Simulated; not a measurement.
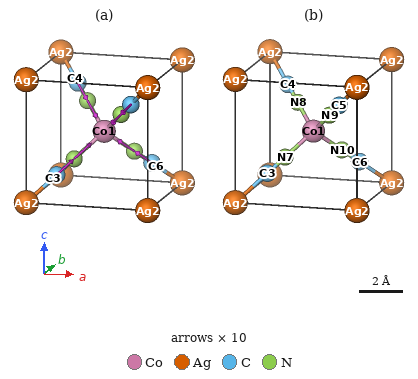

The structure of a crystal of CoAgC4N4 (a generated structure, set up in P-43m) (coarse preliminary run) before (left) and after (right) a relaxation, at one scale. The purple arrows give the displacements (the part carried along by the change of the cell is left out), magnified 10 times.

A ball-and-stick model of the cell of the calculation, seen slightly off an axis.

Computed with DFT PBE, scalar-relativistic, plane waves, PAW.

Input
```yaml
crystal:
  lattice:
    - [6.00386545, 0.0, 0.0]
    - [0.0, 6.00386545, 0.0]
    - [0.0, 0.0, 6.00386545]
  atoms:
    - { symbol: Co, position: [0.5, 0.5, 0.5], spin: 3.0 }
    - { symbol: Ag, position: [0.0, 0.0, 0.0] }
    - { symbol: C, position: [0.19444177, 0.19444177, 0.19444177] }
    - { symbol: C, position: [0.19444177, 0.80555823, 0.80555823] }
    - { symbol: C, position: [0.80555823, 0.19444177, 0.80555823] }
    - { symbol: C, position: [0.80555823, 0.80555823, 0.19444177] }
    - { symbol: "N", position: [0.30695259, 0.30695259, 0.30695259] }
    - { symbol: "N", position: [0.30695259, 0.69304741, 0.69304741] }
    - { symbol: "N", position: [0.69304741, 0.30695259, 0.69304741] }
    - { symbol: "N", position: [0.69304741, 0.69304741, 0.30695259] }
basis:
  ecutwfc: 420
kpoints:
  mp_grid: { grid: [4, 4, 4] }
hamiltonian:
  xc: pbe
scf:
  occupations: { method: gaussian, width: 0.1 }
  lower_state_search: "off"
output:
  forces: true
  stress: true
  eigenvalues: true
  populations: true
magnetization:
  spin_polarized: true
relax:
  adjacent_minimum: "off"
  f_tol: 0.04
  max_steps: 70
  cell: { stress_tol: 0.4 }
```

Command:
```bash
dft run input.yaml --threads 1 --pin off --max-ram 2560MiB --backend cpu --events-out ev --progress --plain --runs-dir out
```

**What changed between the two?**

The largest moves relative to the cell, 0.12 Å, are those of 8 atoms (C3, C4, C5, C6 and others). N7 goes along [1 1 1]. Largest moves by element: N 0.12 Å, C 0.12 Å. Co and Ag stay in place. The volume changes by +0.7 %, with a = b = c 6.004 → 6.018 Å (+0.2 %). Some distances before and after: Ag2–C3 2.022 → 2.144 Å, Co1–N10 2.007 → 1.893 Å. The space group stays P-43m (No. 215). Over 4 accepted moves (5 points after the start) the energy falls by 56.8 meV per atom. The largest force component goes from 0.81 to 0.01 eV/Å. Pressure: 0.57 GPa at the start and 0.04 GPa at the end. The SCF was repeated once at an unchanged geometry on a basis and grid sized afresh for the cell, which shifted the energy by 0.3 meV per atom at most. Cost: 2.5 min on 1 thread of Intel(R) Xeon(R) Platinum 8259CL CPU @ 2.50GHz (Skylake/Cascade Lake), on a shared host, peak memory 0.6 GiB.
